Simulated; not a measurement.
GW calculation of MoS₂

MoS₂ (R3m, 3 atoms in the cell), computed with DFT, PBE, plane waves, PAW, no spin polarisation.

The structure was built on a prototype by a generator. Some settings of this run were made unusual or wrong on purpose. The geometry comes from this level: r2scan-rvv10.

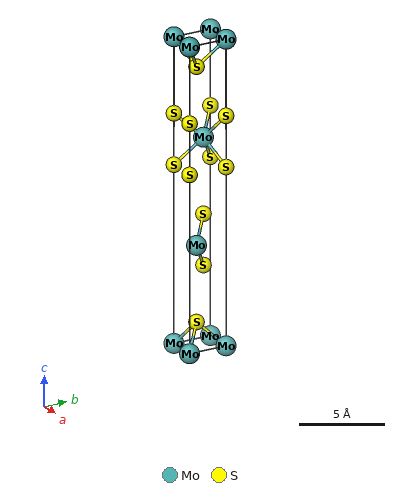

*The input geometry (ball-and-stick view of the cell 3 times as large as that of the calculation, set on its symmetry axes, seen slightly off an axis).*

Near neighbours in the crystal (not all of them lie inside the picture): Mo has 6 S at 2.40 Å; S has 3 Mo at 2.40 Å.

What the run reported:

| quantity | value |
| --- | --- |
| outcome | converged |
| space group (tolerance 0.01 Å) | R3m (160) |
| electrons treated | 26 |
| free energy | −6762.8314 eV |
| Fermi energy | 10.785 eV |
| gap on the k-point mesh | 1.23 eV |
| quasiparticle gap on the mesh | 1.63 eV |
| hardware | 4 threads of Intel Xeon @ 2.90GHz (Ice Lake), 192 GiB of memory available, shared host |
| wall time | 11 s (CPU time 37 s) |
| peak memory | 0.41 GiB |

What went wrong:

Some settings of this run were drawn to be unusual or wrong. It converged; results that depend on the unusual settings are not reference values. The GW levels are not extrapolated in basis or mesh.

The input:
```yaml
crystal:
  lattice:
    - [1.5875907338, 0.9165959375, 6.1939396005]
    - [-1.5875907338, 0.9165959375, 6.1939396005]
    - [0.0, -1.8331918751, 6.1939396005]
  atoms:
    - { symbol: Mo, position: [-1.46006e-05, -1.46006e-05, -1.46006e-05] }
    - { symbol: S, position: [0.417001512, 0.417001512, 0.417001512] }
    - { symbol: S, position: [0.2496797553, 0.2496797553, 0.2496797553] }
kpoints:
  mp_grid: { grid: [4, 4, 4] }
hamiltonian:
  xc: pbe
scf:
  occupations: { method: fixed }
gw:
  n_empty_bands: 30
  ecut_chi: 10
  qp_bands: [v1, c1]
  qp_kpoints: band_edges
  screening: { model: contour_deformation }
```

Launched with:
```bash
dft run input.yaml --threads 4 --pin off --max-ram 3686MiB --backend cpu --events-out ev --progress --plain --runs-dir out
```

What the program printed:
```
Engine: dft, x86_64-unknown-linux-gnu
Pseudopotentials: kind: paw
Pseudopotential: Mo, paw, valence charge 14, recommended cutoff 420 eV (normal), Mo.paw
Pseudopotential: S, paw, valence charge 6, recommended cutoff 420 eV (normal), S.paw
Functional definition: PBE
  parameter kappa = 0.804
  parameter beta = 0.06672455060314922
  exchange = pbe_x(kappa = kappa, mu = beta*pi^2/3)
  correlation = pbe_c(beta = beta)
Crystal: 3 atoms, lattice volume = 54.080 Å³
Basis set: ecut = 420 eV, 1035 PW (Γ)
Bands: 17, of which v1, the nominal top of the filled ones, is band 13 counted from 1 (12 counted from 0)
Symmetry: 6 space group operations
Space group: R3m (ITA 160), of the structure as read, at distance tolerance 3.8e-5 Å
k-points: 13 of 64 (time reversal used)
Non-local potential: Mo, projectors of the file, l = 0: 3, l = 1: 2, l = 2: 2, l = 3: 1
Non-local potential: S, projectors of the file, l = 0: 2, l = 1: 2, l = 2: 2
PAW form: soft (Blöchl's): semilocal exchange-correlation on the pseudo side does not see the compensation charge
PAW one-centre angular grid: Mo, 590 points (default); XC on 64 Gauss nodes
PAW one-centre angular grid: S, 110 points (default); XC on 64 Gauss nodes
Initial density: superposition of atomic densities (neutral atoms: chi_scale 0, normalization atom), corrected by the library's trained network
Initial wavefunctions: pseudopotential atomic-orbital guess
Functional: x = pbe(κ = 0.804, μ = 0.2195149727645171), c = pbe(β = 0.06672455060314922)
SCF iter   1: F=—  HF=-6762.824937 eV  |F-HF|=—  |Δ(HF+E_count)|=         —  Δρ=5.49e-3  dr2=4.08e-3  ethr=1.77e-3  ⟨swp⟩=4.8  Hψ=1035  notcnv=0  defer=25
preconditioner: auto → none  [insulator: Δε(μ)=1.228 eV  Ē_g=8.144 eV  n_scr=16 (ndim 8)  ℏωp=21.4 eV  f_vac=0.018  ε∞_Penn≈7.9]
SCF iter   2: F=—  HF=-6762.829403 eV  |F-HF|=—  |Δ(HF+E_count)|=   4.47e-3  Δρ=2.90e-3  dr2=1.60e-3  ethr=1.57e-5  ⟨swp⟩=2.0  Hψ=454  notcnv=0  defer=26
SCF iter   3: F=—  HF=-6762.831879 eV  |F-HF|=—  |Δ(HF+E_count)|=   2.48e-3  Δρ=2.20e-3  dr2=6.13e-3  ethr=6.17e-6  ⟨swp⟩=2.3  Hψ=380  notcnv=0  defer=26  recentre
SCF iter   4: F=—  HF=-6762.831387 eV  |F-HF|=—  |Δ(HF+E_count)|=   4.93e-4  Δρ=4.01e-4  dr2=2.27e-4  ethr=6.17e-6  ⟨swp⟩=2.2  Hψ=344  notcnv=0  defer=26
SCF iter   5: F=—  HF=-6762.831375 eV  |F-HF|=—  |Δ(HF+E_count)|=   1.18e-5  Δρ=1.35e-4  dr2=1.83e-5  ethr=8.72e-7  ⟨swp⟩=2.0  Hψ=284  notcnv=0  defer=7
SCF iter   6: F=—  HF=-6762.831374 eV  |F-HF|=—  |Δ(HF+E_count)|=   8.07e-7  Δρ=5.92e-5  dr2=1.85e-6  ethr=7.05e-8  ⟨swp⟩=2.0  Hψ=315  notcnv=0
SCF iter   7: F=—  HF=-6762.831375 eV  |F-HF|=—  |Δ(HF+E_count)|=   6.29e-7  Δρ=1.80e-5  dr2=1.14e-7  ethr=7.12e-9  ⟨swp⟩=2.0  Hψ=312  notcnv=0
SCF iter   8: F=-6762.831375 eV  HF=-6762.831375 eV  |F-HF|=5.51e-9  |Δ(HF+E_count)|=   2.01e-7  Δρ=4.31e-6  dr2=1.80e-8  ethr=3.85e-10  ⟨swp⟩=4.3  Hψ=741  notcnv=0
SCF 1 converged in 8 iterations: F = -6762.831375 eV  dr2 = 1.80e-8
  greatest PAW one-centre occupation: 0.998 electrons in one spin orbital (limit 2), on the Mo atom at site 0 (counted from 0), in its partial waves of l = 0
NSCF: frozen V_eff on 13 k-points
G₀W₀ screening: q 1/13
G₀W₀ screening: q 2/13 (q-point 5)
G₀W₀ screening: q 3/13 (q-point 2)
G₀W₀ screening: q 4/13
G₀W₀ screening: q 5/13 (q-point 6)
G₀W₀ screening: q 6/13 (q-point 9)
G₀W₀ screening: q 7/13 (q-point 10)
G₀W₀ screening: q 8/13 (q-point 11)
G₀W₀ screening: q 9/13 (q-point 12)
G₀W₀ screening: q 10/13 (q-point 3)
G₀W₀ screening: q 11/13 (q-point 7)
G₀W₀ screening: q 12/13 (q-point 8)
G₀W₀ screening: q 13/13
G₀W₀ self-energy: k 1/12
G₀W₀ self-energy: k 2/12
G₀W₀ self-energy: k 3/12
G₀W₀ self-energy: k 4/12
G₀W₀ self-energy: k 5/12
G₀W₀ self-energy: k 6/12
G₀W₀ self-energy: k 7/12
G₀W₀ self-energy: k 8/12
G₀W₀ self-energy: k 9/12
G₀W₀ self-energy: k 10/12
G₀W₀ self-energy: k 11/12
G₀W₀ self-energy: k 12/12
NSCF: frozen V_eff on 1 k-points
NSCF: frozen V_eff on 1 k-points
NSCF: frozen V_eff on 1 k-points
SCF converged after 8 iterations
Free energy (F): -6762.831375 eV
Harris-Foulkes:  -6762.831375 eV  (|F-HF|=5.51e-9)
Internal energy: -6762.831375 eV  (E = F + TS)
E sigma→0 (E₀):  -6762.831375 eV
Fermi energy:    10.784649 eV
--- Per-component energies (eV) ---
  E_band       = -160.208845
  E_kinetic    = 656.126931
  E_local      = -1998.928660  (includes V_loc(G=0)·N_el)
  E_nonlocal   = 199.224951
  E_hartree    = 770.938611
  E_xc         = -378.604515
  E_vxc        = -405.146504  (∫ρ·V_xc dr)
  E_paw        = -4401.545845  (= ΣΔE_a)
  E_vpaw       = -153.368302  (= ΣTr[D̂ρ^β])
  E_aug_tail   = 0.000042  (compensation charges beyond the density's cutoff)
  E_ewald      = -1610.042889
  E_smearing   = -0.000000  (= −TS)
  E_closure    = -0.000000  (closes the sum)
  Σ components = -6762.831375   (vs F -6762.831375, Δ=0.00e0)
--- Band table (eV; the first three rows and the last of 13) ---
  k-point 0: bands = ["-50.7593", "-24.8997", "-24.6938", "-24.6938", "-4.1999", "-2.5499", "3.9229", "7.4348", "7.4348", "8.5361", "8.5361", "9.5282", "9.6586", "12.8081", "12.8081", "13.1811", "13.1811"]
  k-point 1: bands = ["-50.7399", "-24.8879", "-24.8609", "-24.7383", "-3.3441", "-2.2791", "4.6812", "6.1584", "6.7027", "7.5350", "8.2870", "9.1416", "9.3034", "12.0200", "12.5388", "13.3498", "13.7847"]
  k-point 2: bands = ["-50.7205", "-25.0763", "-24.8218", "-24.7823", "-2.2332", "-1.9545", "4.1725", "5.2961", "5.8348", "6.8418", "8.4568", "9.1651", "9.3520", "12.3679", "12.7895", "14.2212", "14.2265"]
  k-point 12: bands = ["-50.7593", "-24.8998", "-24.6939", "-24.6939", "-3.9603", "-2.9497", "4.8837", "7.3469", "7.4206", "7.4206", "8.5635", "8.5635", "10.7846", "12.8968", "12.8968", "13.0567", "13.0567"]
--- G₀W₀: contour deformation, 6 samples at zero and on the imaginary axis and 1 off it, 64 q-points, 30 empty bands' worth ---
  eigenvalues of the whole cell's RPA ε∞ on this k-mesh (on a slab, of 1 + 4πα/V) = 6.2187, 13.6371, 13.6371; static W/v taken at q = 0 is 0.042178
  bands read: the sum over 43 bands ends inside a degenerate multiplet in 3 slots, whose members it reads at an even weight; the widest, k=0: bands 43 to 44 (counted from 1) at 1/2 each
  gw.qp_kpoints: band_edges: 12 of 13 stored k-points solved, in 1 pass; an edge of the gap read off the rows below is read off those points alone
    valence top: of the k-points left out ik 0 came nearest to being solved in a further pass, in band 13 (counted from 1, as in the quasiparticle table): it holds the edge there only if its correction is more favourable than any solved in that band by at least 1.090 eV; those differ by 0.315 eV
    conduction bottom: of the k-points left out ik 0 came nearest to being solved in a further pass, in band 14 (counted from 1, as in the quasiparticle table): it holds the edge there only if its correction is more favourable than any solved in that band by at least 0.788 eV; those differ by 0.516 eV
    ik  band        ε_KS         Σx   Σc(E_QP)       V_xc       Z   E_QP_lin       E_QP  E_QP is
     1    13      9.3034   -19.2735     2.2101   -17.8074  0.7841    10.0401    10.0474  root
     1    14     12.0200   -13.6322    -3.1680   -18.0792  0.7963    13.3308    13.2990  root
     2    13      9.3520   -18.0802     2.2116   -16.4951  0.7888     9.9731     9.9785  root
     2    14     12.3679   -16.4262    -3.6444   -21.8619  0.7844    14.2512    14.1592  root
     3    13      9.4353   -19.3994     2.1676   -17.9724  0.7864    10.1685    10.1759  root
     3    14     12.1523   -13.8139    -3.2236   -18.3568  0.7951    13.5076    13.4716  root
     4    13      9.5561   -19.5472     1.9455   -18.5251  0.7880    10.4693    10.4794  root
     4    14     12.2394   -15.0566    -3.1416   -19.6595  0.7905    13.7482    13.7007  root
     5    13      9.5776   -19.5515     1.9375   -18.5276  0.7889    10.4816    10.4912  root
     5    14     12.0104   -14.5565    -3.0299   -18.9708  0.7937    13.4342    13.3948  root
     6    13      9.5118   -18.2074     2.2159   -16.6001  0.7920    10.1154    10.1204  root
     6    14     12.3248   -16.4504    -3.6198   -21.8655  0.7852    14.2107    14.1201  root
     7    13     10.5053   -19.4887     1.7224   -18.5561  0.7956    11.2894    11.2951  root
     7    14     12.8452   -13.6481    -3.3128   -18.4276  0.7972    14.3601    14.3119  root
     8    13      9.3895   -19.2471     2.1345   -17.8697  0.7851    10.1386    10.1466  root
     8    14     12.4766   -14.1412    -3.3524   -18.8839  0.7916    13.9117    13.8668  root
     9    13      9.4454   -18.2023     2.2194   -16.6013  0.7907    10.0586    10.0638  root
     9    14     12.3444   -16.4356    -3.6306   -21.8596  0.7849    14.2290    14.1379  root
    10    13      9.4374   -19.3699     2.1044   -18.0503  0.7850    10.2137    10.2222  root
    10    14     12.3713   -14.4852    -3.1920   -19.1090  0.7923    13.8493    13.8031  root
    11    13      9.5335   -19.5110     1.9576   -18.4768  0.7874    10.4465    10.4569  root
    11    14     12.4763   -16.1290    -3.3400   -21.0681  0.7835    14.1464    14.0755  root
    12    13     10.7846   -19.8491     1.5333   -19.2035  0.7959    11.6663    11.6723  root
    12    14     12.8968   -13.6460    -3.3388   -18.4566  0.7966    14.4188    14.3686  root
```
